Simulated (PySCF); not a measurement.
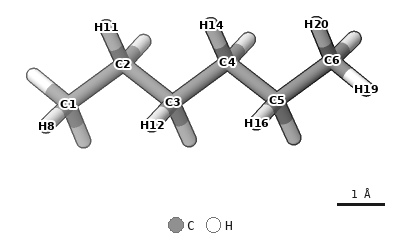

C₆H₁₄, before the relaxation. A stick model, seen from a free direction.

The start comes from MMFF94s.

Computed with PBE0-D3(BJ)/def2-SVP geometry optimisation, gas phase in PySCF.

```xyz
20

C    -3.1533   -0.2963    0.1679
C    -1.8175    0.3681    0.4607
C    -0.6709   -0.3357   -0.2648
C     0.6709    0.3357    0.0323
C     1.8175   -0.3681   -0.6932
C     3.1533    0.2963   -0.4004
H    -3.9588    0.2229    0.6965
H    -3.1514   -1.3413    0.4937
H    -3.3779   -0.2704   -0.9032
H    -1.8636    1.4193    0.1528
H    -1.6384    0.3542    1.5421
H    -0.6318   -1.3876    0.0434
H    -0.8570   -0.3226   -1.3457
H     0.8570    0.3226    1.1132
H     0.6318    1.3876   -0.2760
H     1.8636   -1.4193   -0.3854
H     1.6384   -0.3542   -1.7746
H     3.1514    1.3413   -0.7263
H     3.9588   -0.2229   -0.9290
H     3.3779    0.2704    0.6707
```

**Predict the outcome.**

The energy falls by 0.050 eV in 3 geometry steps. The largest force component goes from 0.93 to 0.0045 eV/Å. The largest moves after the best rigid fit, 0.044 Å, are those of H7 and H19. Largest moves by element: H 0.044 Å, C 0.031 Å. Among the contacts that change: C3–H12 1.097 → 1.106 Å, C2–H10 1.096 → 1.105 Å, C1–H7 1.094 → 1.101 Å, C2–C3 1.528 → 1.523 Å. Among the angles between lasting bonds that change: C2–C3–C4 111.3° → 113.9°.

The structure at the end:

```xyz
20

C    -3.1832   -0.2939    0.1747
C    -1.8385    0.3574    0.4556
C    -0.6754   -0.3220   -0.2541
C     0.6754    0.3220    0.0216
C     1.8385   -0.3574   -0.6882
C     3.1832    0.2939   -0.4073
H    -4.0029    0.2191    0.7004
H    -3.1910   -1.3483    0.4953
H    -3.4172   -0.2782   -0.9021
H    -1.8717    1.4208    0.1585
H    -1.6466    0.3592    1.5435
H    -0.6399   -1.3868    0.0417
H    -0.8641   -0.3235   -1.3436
H     0.8641    0.3235    1.1110
H     0.6399    1.3868   -0.2743
H     1.8717   -1.4208   -0.3910
H     1.6467   -0.3592   -1.7760
H     3.1910    1.3483   -0.7278
H     4.0029   -0.2192   -0.9329
H     3.4172    0.2782    0.6695
```

Run time: the PBE0-D3(BJ)/def2-SVP geometry optimisation behind this (20 atoms in its input) took 42 s of wall time on one thread (processor not recorded).
